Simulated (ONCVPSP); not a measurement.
# Pseudopotential generation for Sm: ONCV, LDA (Perdew-Wang 92)

Aim: build the potential from the settings below, then test how well it stands in for the atom: other configurations, scattering, ghost states and the plane-wave cutoff that it needs.

The numbers are computed with ONCVPSP 4.0.1 (LDA (Perdew-Wang 92), scalar-relativistic, spin-unpolarised reference atom).

## Step 1: The atom and the settings

The settings as typed:

| Property | Result |
| --- | --- |
| element | samarium (Sm, Z = 62) |
| type | optimised norm-conserving Vanderbilt (ONCV) |
| frozen core | [Kr] 4d10 |
| valence charge | 16 |
| reference configuration | 4f6 5s2 5p6 6s1.5 (charge +0.5) |
| partial waves | 5s+6s: rc 2.35 bohr, ncon 4, nbas 8, qcut 6.2 1/bohr, 3 projectors, debl 3.3 Ha; 5p: rc 2.35 bohr, ncon 4, nbas 7, qcut 4.8 1/bohr, 2 projectors, debl 2.9 Ha; d scattering state at 0.03 Ha: rc 2.35 bohr, ncon 4, nbas 7, qcut 4.1 1/bohr, 3 projectors, debl 2.5 Ha; 4f: rc 1.25 bohr, ncon 4, nbas 8, qcut 14.8 1/bohr, 2 projectors, debl 2.8 Ha |
| local potential | polynomial inside 0.90 bohr (lpopt 5, dvloc0 4 Ha) |
| core correction | Teter function, fcfact 6, rcfact 1.4 |

An earlier all-electron run gives the scale for the radii.

All-electron outer shells of the reference configuration (LDA (PZ), scalar-relativistic, ld1.x):

| shell | level (eV) | outermost node (bohr) | outermost maximum (bohr) |
| --- | --- | --- | --- |
| 5s | -46.36 | 0.69 | 1.27 |
| 5p | -26.29 | 0.74 | 1.43 |
| 6s | -6.13 | 1.69 | 3.48 |
| 4f | -5.61 | – | 0.61 |
| 5d | -4.51 | 0.84 | 2.17 |
| 6p | -3.27 | 2.04 | 4.59 |

## Step 2: Generating the potential

The input, Sm.dat:

```
# ATOM AND REFERENCE CONFIGURATION
# atsym  z   nc   nv     iexc    psfile
  Sm 62.00    9    4  -001012      upf
#
#   n    l    f
    1    0    2.00
    2    0    2.00
    2    1    6.00
    3    0    2.00
    3    1    6.00
    3    2   10.00
    4    0    2.00
    4    1    6.00
    4    2   10.00
    4    3    6.00
    5    0    2.00
    5    1    6.00
    6    0    1.50
#
# PSEUDOPOTENTIAL AND OPTIMIZATION
# lmax
    3
#
#   l,   rc,      ep,       ncon, nbas, qcut
    0    2.35    0.00    4    8    6.20
    1    2.35    0.00    4    7    4.80
    2    2.35    0.03    4    7    4.10
    3    1.25    0.00    4    8   14.80
#
# LOCAL POTENTIAL
# lloc, lpopt,  rc(5),   dvloc0
    4    5    0.90    4.00
#
# VANDERBILT-KLEINMAN-BYLANDER PROJECTORs
# l, nproj, debl
    0    3    3.30
    1    2    2.90
    2    3    2.50
    3    2    2.80
#
# MODEL CORE CHARGE
# icmod, fcfact, rcfact
    3    6.00    1.40
#
# LOG DERIVATIVE ANALYSIS
# epsh1, epsh2, depsh
   -3.00    5.00    0.02
#
# OUTPUT GRID
# rlmax, drl
    6.00    0.01
#
# TEST CONFIGURATIONS
# ncnf
    4
# nvcnf
#   n    l    f
    4
    4    3    6.00
    5    0    2.00
    5    1    6.00
    6    0    2.00
#
    4
    4    3    6.00
    5    0    2.00
    5    1    6.00
    6    0    1.00
#
    4
    4    3    6.00
    5    0    2.00
    5    1    6.00
    6    0    0.00
#
    5
    4    3    6.00
    5    0    2.00
    5    1    6.00
    6    0    0.00
    6    1    2.00
#
```

The run is started by

```
oncvpsp.x < Sm.dat > Sm.out
```

The output, Sm.out (without the consistency checks and plot data):

```text
ONCVPSP  (Optimized Norm-Conservinng Vanderbilt PSeudopotential)
scalar-relativistic version 4.0.1

#   n    l    f        energy (Ha)
    1    0    2.00    -1.7139102E+03
    2    0    2.00    -2.8019903E+02
    2    1    6.00    -2.5007008E+02
    3    0    2.00    -6.1454402E+01
    3    1    6.00    -5.2035874E+01
    3    2   10.00    -3.9255969E+01
    4    0    2.00    -1.2279116E+01
    4    1    6.00    -9.1820225E+00
    4    2   10.00    -4.8366604E+00
    4    3    6.00    -2.0620798E-01
    5    0    2.00    -1.7039880E+00
    5    1    6.00    -9.6615676E-01
    6    0    1.50    -2.2500988E-01

Reference configufation results
  iterations    38
  all-electron total energy (Ha)   -1.04199078D+04

Begin loop to  construct optimized pseudo wave functions
and semi-local pseudopoentials for all angular momenta

   Wellstate for l =  0  n =  8
     eigenvalue =   3.0750
     asymptotic potential =   3.5750
     half-point radius =  3.8411

Calculating optimized projector #   1

 for l=   0

    Fraction of norm inside rc  0.961187
    Optimizing pswf for qcut=   6.20 a_B^-1,  ecut=  19.20 Ha
    Residual kinetic energy error=  3.63D-08 Ha

    Energy error per electron        Cutoff
         Ha          eV             Ha
         0.01000     0.27211        8.05
         0.00100     0.02721       11.13
         0.00010     0.00272       13.49
         0.00001     0.00027       15.45

Calculating optimized projector #   2

 for l=   0

    Fraction of norm inside rc  0.077849
    Optimizing pswf for qcut=   6.20 a_B^-1,  ecut=  19.20 Ha
    Residual kinetic energy error=  5.89D-08 Ha

    Energy error per electron        Cutoff
         Ha          eV             Ha
         0.01000     0.27211        5.77
         0.00100     0.02721       10.21
         0.00010     0.00272       13.04
         0.00001     0.00027       15.38

Calculating optimized projector #   3

 for l=   0

    Fraction of norm inside rc  0.138504
    Optimizing pswf for qcut=   6.20 a_B^-1,  ecut=  19.20 Ha
    Residual kinetic energy error=  1.69D-05 Ha

    Energy error per electron        Cutoff
         Ha          eV             Ha
         0.01000     0.27211       11.19
         0.00100     0.02721       15.15
         0.00010     0.00272       17.60
         0.00001     0.00027       20.92

   Wellstate for l =  1  n =  8
     eigenvalue =   1.9338
     asymptotic potential =   2.4338
     half-point radius =  4.9860

Calculating optimized projector #   1

 for l=   1

    Fraction of norm inside rc  0.879691
    Optimizing pswf for qcut=   4.79 a_B^-1,  ecut=  11.49 Ha
    Residual kinetic energy error=  1.07D-05 Ha

    Energy error per electron        Cutoff
         Ha          eV             Ha
         0.01000     0.27211        4.68
         0.00100     0.02721        6.12
         0.00010     0.00272        7.34
         0.00001     0.00027       12.05

Calculating optimized projector #   2

 for l=   1

    Fraction of norm inside rc  0.125933
    Optimizing pswf for qcut=   4.79 a_B^-1,  ecut=  11.49 Ha
    Residual kinetic energy error=  2.85D-04 Ha

    Energy error per electron        Cutoff
         Ha          eV             Ha
         0.01000     0.27211        5.09
         0.00100     0.02721        6.85
         0.00010     0.00272       19.35
         0.00001     0.00027       35.13

WARNING wellstate: moderately localized bound state found for n= 5 l=  2
WARNING scattering state with energy  0.05000000
WARNING will be used for the first projector

   Wellstate for l =  2  n =  6
     eigenvalue =   0.0500
     asymptotic potential =   0.5500
     half-point radius = 12.8226

   Wellstate for l =  2  n =  7
     eigenvalue =   2.5500
     asymptotic potential =   3.0500
     half-point radius =  3.7296

   Wellstate for l =  2  n =  9
     eigenvalue =   5.0500
     asymptotic potential =   5.5500
     half-point radius =  4.3369

Calculating optimized projector #   1

 for l=   2

    Fraction of norm inside rc  0.112218
    Optimizing pswf for qcut=   4.10 a_B^-1,  ecut=   8.41 Ha
    Residual kinetic energy error=  7.78D-05 Ha

    Energy error per electron        Cutoff
         Ha          eV             Ha
         0.01000     0.27211        4.18
         0.00100     0.02721        6.34
         0.00010     0.00272        8.33
         0.00001     0.00027       16.26

Calculating optimized projector #   2

 for l=   2

    Fraction of norm inside rc  0.188171
    Optimizing pswf for qcut=   4.10 a_B^-1,  ecut=   8.41 Ha
    Residual kinetic energy error=  1.92D-03 Ha

    Energy error per electron        Cutoff
         Ha          eV             Ha
         0.01000     0.27211        7.27
         0.00100     0.02721        9.27
         0.00010     0.00272       17.73
         0.00001     0.00027       27.66

Calculating optimized projector #   3

 for l=   2

    Fraction of norm inside rc  0.117979
    Optimizing pswf for qcut=   4.10 a_B^-1,  ecut=   8.41 Ha
    Residual kinetic energy error=  4.45D-02 Ha

    Energy error per electron        Cutoff
         Ha          eV             Ha
         0.01000     0.27211        9.03
         0.00100     0.02721       10.50
         0.00010     0.00272       19.59
         0.00001     0.00027       36.25

   Wellstate for l =  3  n =  6
     eigenvalue =   2.5938
     asymptotic potential =   3.0938
     half-point radius =  3.1427

Calculating optimized projector #   1

 for l=   3

    Fraction of norm inside rc  0.751122
    Optimizing pswf for qcut=  14.80 a_B^-1,  ecut= 109.47 Ha
    Residual kinetic energy error=  9.94D-06 Ha

    Energy error per electron        Cutoff
         Ha          eV             Ha
         0.01000     0.27211       75.66
         0.00100     0.02721       87.03
         0.00010     0.00272       96.29
         0.00001     0.00027      112.27

Calculating optimized projector #   2

 for l=   3

    Fraction of norm inside rc  0.065966
    Optimizing pswf for qcut=  14.80 a_B^-1,  ecut= 109.47 Ha
    Residual kinetic energy error=  3.19D-06 Ha

    Energy error per electron        Cutoff
         Ha          eV             Ha
         0.01000     0.27211       72.91
         0.00100     0.02721       86.68
         0.00010     0.00272       97.18
         0.00001     0.00027      105.36

Construct Vanderbilt / Kleinmman-Bylander projectors

B matrix Hermiticity error, ll=   0
   1   2    1.1636E-04
   1   3    4.8113E-04
   2   3   -1.3953E-04

  Orthonormal projector coefficients  1.8162E+01  2.6859E+00  4.7245E-01

B matrix Hermiticity error, ll=   1
   1   2    2.2477E-04

  Orthonormal projector coefficients  1.0844E+01  9.5006E-01

B matrix Hermiticity error, ll=   2
   1   2    8.4885E-05
   1   3    8.7826E-05
   2   3   -1.9224E-04

  Orthonormal projector coefficients  9.5531E+00  1.4351E+00  9.6193E-02

B matrix Hermiticity error, ll=   3
   1   2   -4.6644E-04

  Orthonormal projector coefficients -1.5410E+01 -4.7707E+00

Model core correction analysis
  based on d2Exc/dn_idn_j

d2excae - all-electron derivatives

   -1.745103D-02   -1.253084D-02   -9.948983D-03   -1.915982D-03
   -1.253062D-02   -2.305160D-02   -2.048054D-02   -2.062951D-03
   -9.948788D-03   -2.048052D-02   -2.077911D-02   -3.836092D-03
   -1.915324D-03   -2.062792D-03   -3.835138D-03   -2.861013D-02

d2excps - pseudofunction derivatives with no core correction

   -4.482689D-02   -2.298185D-02   -1.587957D-02   -2.869243D-03
   -2.298229D-02   -2.573558D-02   -2.230141D-02   -2.330489D-03
   -1.587975D-02   -2.230143D-02   -2.208728D-02   -4.016486D-03
   -2.868673D-03   -2.330348D-03   -4.015538D-03   -2.863589D-02

rms 2nd derivative error    8.123345E-03

rmatch, rhocmatch    0.9791    9.0843

Teter function model core charge with specified parameters

d2excps - pseudofunction derivatives with core correction

   -2.636273D-02   -1.517603D-02   -1.135159D-02   -2.180426D-03
   -1.517599D-02   -1.952062D-02   -1.807534D-02   -1.884417D-03
   -1.135147D-02   -1.807523D-02   -1.898337D-02   -3.738382D-03
   -2.179775D-03   -1.884242D-03   -3.737423D-03   -2.859743D-02

rms 2nd derivative error    2.793229E-03

Pseudoatom total energy  -81.656088

Diagnostic tests using Vanderbilt-Kleinman-Bylander pseudopotentials
  1 or more projectors used as specified by nproj input data

   l    rcore       rmatch      e in        delta e   norm test  slope test

   0   2.3590098   2.4306345  -1.7039880   0.0000010   1.0001291   1.0001220
   0   2.3590098   2.4306345  -0.2250099   0.0000012   1.0000224   1.0000180
   0   2.3590098   2.4306345   3.0749901   0.0000063   1.0003104   1.0003104

   1   2.3590098   2.4306345  -0.9661568  -0.0000010   1.0000484   1.0000522
   1   2.3590098   2.4306345   1.9338432   0.0000292   0.9999992   0.9999992

   2   2.3590098   2.4306345   0.0500000   0.0000020   1.0000887   1.0000887
   2   2.3590098   2.4306345   2.5500000   0.0000481   1.0002067   1.0002067
   2   2.3590098   2.4306345   5.0500000   0.0000164   1.0004058   1.0004058

   3   1.2512491   1.2892398  -0.2062080   0.0000112   1.0002242   1.0001902
   3   1.2512491   1.2892398   2.5937920   0.0001107   1.0004379   1.0004379

 Testing for bound ghosts
   n   l    E NL Schr. Eq   E Basis Diag.   E Cutoff

       0                       -5.531879     63.10  WARNING - GHOST(-)
   1   0       -1.703987       -1.703977     63.10
   2   0       -0.225009       -0.207154     63.10

   2   1       -0.966158       -0.966138     40.18

   3   2       -0.165746       -0.159351     62.02

   4   3       -0.206197       -0.200124    248.25

 Testing for highly-localized positive-energy ghosts
       l    <radius>/rc     E Basis Diag.   E Cutoff

       1        0.218695        1.398777     40.18  WARNING - GHOST(+)

       2        0.837538       10.447338     62.02  WARNING - GHOST(+)

Test configuration 0

   n   l     f        eae           eps        diff
   1   0  2.0000-1713.91021448
   2   0  2.0000 -280.19902613
   2   1  6.0000 -250.07007735
   3   0  2.0000  -61.45440158
   3   1  6.0000  -52.03587373
   3   2 10.0000  -39.25596890
   4   0  2.0000  -12.27911635
   4   1  6.0000   -9.18202253
   4   2 10.0000   -4.83666037
   4   3  6.0000   -0.20620798   -0.20619679    1.12D-05
   5   0  2.0000   -1.70398804   -1.70398705    9.87D-07
   5   1  6.0000   -0.96615676   -0.96615775   -9.87D-07
   6   0  1.5000   -0.22500988   -0.22500869    1.19D-06

    Total energies and differences
      AE_ref= -1.04199078D+04  AE_tst= -1.04199078D+04  dif=  0.00D+00
      PS_ref= -8.16560878D+01  PS_tst= -8.16560878D+01  dif=  1.56D-13
      PSP excitation error= -1.56D-13

Test configuration 1

   n   l     f        eae           eps        diff
   1   0  2.0000-1713.80170275
   2   0  2.0000 -280.09095921
   2   1  6.0000 -249.96194935
   3   0  2.0000  -61.34693434
   3   1  6.0000  -51.92839324
   3   2 10.0000  -39.14843123
   4   0  2.0000  -12.17138602
   4   1  6.0000   -9.07420204
   4   2 10.0000   -4.72869248
   4   3  6.0000   -0.09804362   -0.09793301    1.11D-04
   5   0  2.0000   -1.59468649   -1.59480837   -1.22D-04
   5   1  6.0000   -0.85713481   -0.85720094   -6.61D-05
   6   0  2.0000   -0.13676423   -0.13677343   -9.21D-06

    Total energies and differences
      AE_ref= -1.04199078D+04  AE_tst= -1.04199982D+04  dif= -9.04D-02
      PS_ref= -8.16560878D+01  PS_tst= -8.17462546D+01  dif= -9.02D-02
      PSP excitation error= -1.97D-04

Test configuration 2

   n   l     f        eae           eps        diff
   1   0  2.0000-1714.02969378
   2   0  2.0000 -280.31787033
   2   1  6.0000 -250.18899629
   3   0  2.0000  -61.57247086
   3   1  6.0000  -52.15395898
   3   2 10.0000  -39.37412686
   4   0  2.0000  -12.39748236
   4   1  6.0000   -9.30049500
   4   2 10.0000   -4.95530319
   4   3  6.0000   -0.32495838   -0.32510169   -1.43D-04
   5   0  2.0000   -1.82399725   -1.82386378    1.33D-04
   5   1  6.0000   -1.08559064   -1.08551879    7.19D-05
   6   0  1.0000   -0.31886942   -0.31885573    1.37D-05

    Total energies and differences
      AE_ref= -1.04199078D+04  AE_tst= -1.04197720D+04  dif=  1.36D-01
      PS_ref= -8.16560878D+01  PS_tst= -8.15203081D+01  dif=  1.36D-01
      PSP excitation error=  2.46D-05

Test configuration 3

   n   l     f        eae           eps        diff
   1   0  2.0000-1714.29529892
   2   0  2.0000 -280.58167255
   2   1  6.0000 -250.45299677
   3   0  2.0000  -61.83413885
   3   1  6.0000  -52.41566922
   3   2 10.0000  -39.63603759
   4   0  2.0000  -12.65989930
   4   1  6.0000   -9.56318857
   4   2 10.0000   -5.21843285
   4   3  6.0000   -0.58805116   -0.58867882   -6.28D-04
   5   0  2.0000   -2.09018958   -2.08972086    4.69D-04
   5   1  6.0000   -1.34951500   -1.34924387    2.71D-04

    Total energies and differences
      AE_ref= -1.04199078D+04  AE_tst= -1.04193571D+04  dif=  5.51D-01
      PS_ref= -8.16560878D+01  PS_tst= -8.11053427D+01  dif=  5.51D-01
      PSP excitation error= -5.49D-05

Test configuration 4

   n   l     f        eae           eps        diff
   1   0  2.0000-1713.89277343
   2   0  2.0000 -280.18114503
   2   1  6.0000 -250.05218620
   3   0  2.0000  -61.43587142
   3   1  6.0000  -52.01734694
   3   2 10.0000  -39.23752577
   4   0  2.0000  -12.26110680
   4   1  6.0000   -9.16414119
   4   2 10.0000   -4.81899264
   4   3  6.0000   -0.18866673   -0.18870240   -3.57D-05
   5   0  2.0000   -1.68828650   -1.68756885    7.18D-04
   5   1  6.0000   -0.94930448   -0.94863964    6.65D-04
   6   1  2.0000   -0.08444221   -0.08445750   -1.53D-05

    Total energies and differences
      AE_ref= -1.04199078D+04  AE_tst= -1.04198050D+04  dif=  1.03D-01
      PS_ref= -8.16560878D+01  PS_tst= -8.15536059D+01  dif=  1.02D-01
      PSP excitation error=  3.03D-04
```

It took 7.4 s on 1 thread of Intel Xeon Platinum 8488C, shared host.

The projector energies used in the d channel were 0.050, 2.550, 5.050 Ha; the program set a typed value aside.

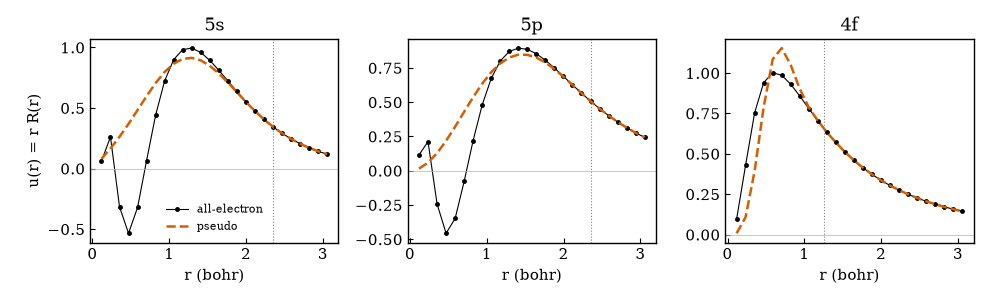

All-electron and pseudo partial waves (5s, 5p, 4f), with the matching radii dotted. The curves join 26 sampled radii, too few to resolve the innermost nodes.

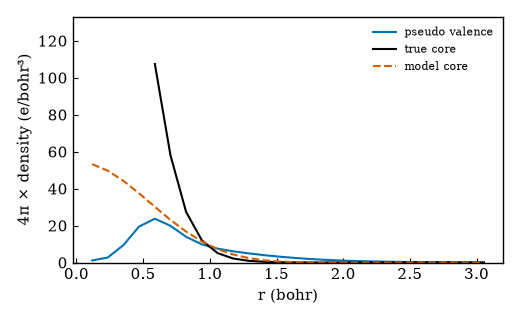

Valence density, true core and model core. The true core is left out near the nucleus, where the program caps it.

## Step 3: The configuration tests of the same run

4 tests are set aside: for configurations with 4f electrons this program's all-electron energy can differ from that of ld1.x by tens of meV, so the printed difference can't be read as the potential's error alone.

## Step 4: Scattering by logarithmic derivatives

Taken from the files of the generation run. The phase is arctan(r·R′/R) of the radial function R, unwrapped, with energies in Ha. A pole is an energy at which the radial function vanishes at the test radius. The pseudo phase is shifted by a multiple of π to meet the all-electron one at the reference energy. Levels narrower than the energy grid can be missing from the poles. The last column is the largest difference on the grid between −0.5 and +0.5 Ha.

| channel | radius (bohr) | reference (Ha) | poles AE | poles PS | window around the reference with phases within 0.05 rad (Ha) | largest difference near zero (rad) |
| --- | --- | --- | --- | --- | --- | --- |
| s | 2.39 | -0.23 | -1.53, 2.99 | -1.53, 2.99 | the whole range | 0.000 |
| p | 2.39 | -0.97 | -0.61, 3.92 | -0.61, 1.39, 3.94 | below 1.1 | 0.004 |
| d | 2.39 | 0.05 | 0.79 | 0.79 | the whole range | 0.000 |
| f | 1.27 | -0.21 | 0.75 | 0.75 | the whole range | 0.000 |

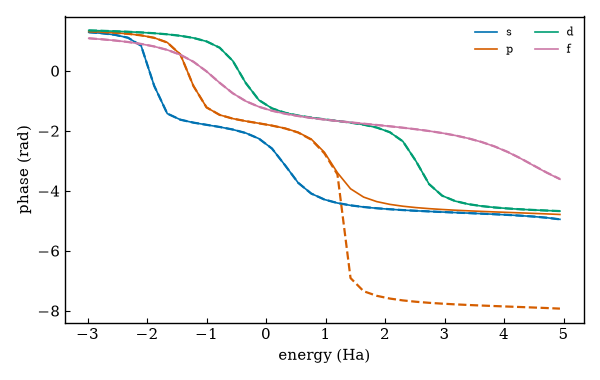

All-electron (solid) and pseudo (dashed) phases against energy.

## Step 5: Plane-wave cutoff and ghosts

From the same output: the cutoffs (Ha) at which the residual kinetic energy of the hardest occupied pseudo-wave falls to 1 and 0.1 mHa per electron are 87 Ha and 96 Ha.

The program's own ghost test: GHOST(-) flagged for s at -150.5 eV; GHOST(+) flagged for p at 38.1 eV, d at 284.3 eV.

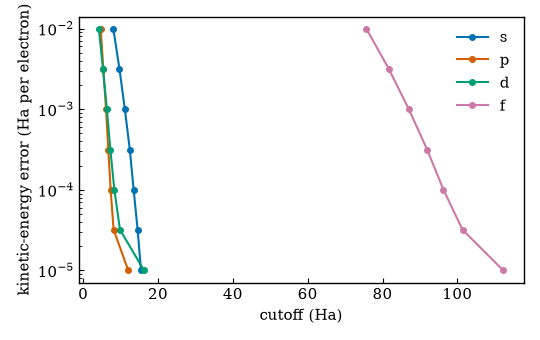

Convergence profile of the first projector's wave in each channel.

## Step 6: What came out

```
                                                quantity                      value
  cutoffs for 1 and 0.1 mHa per electron, occupied waves            87 Ha and 96 Ha
                                            bound ghosts            s at -150.53 eV
                                          GHOST(+) flags    p at 38 eV, d at 284 eV
largest phase difference near zero energy, channels read                  0.004 rad
 rms error of d²Exc/dn², without and with the model core          8.12 and 2.79 mHa
                 projector energies reset by the program  d: 0.050, 2.550, 5.050 Ha
```

**Reading.** It has a bound ghost (s), a state that the atom doesn't have, and that rules the file out. By its cutoff, 87 Ha for the looser tolerance, it is very hard. At the looser tolerance the 4f wave is the slowest; 5s needs 11 Ha. Near zero energy the phases of the channels with partial waves agree within 0.004 rad. The program also flags highly localised states, GHOST(+) (p, d).
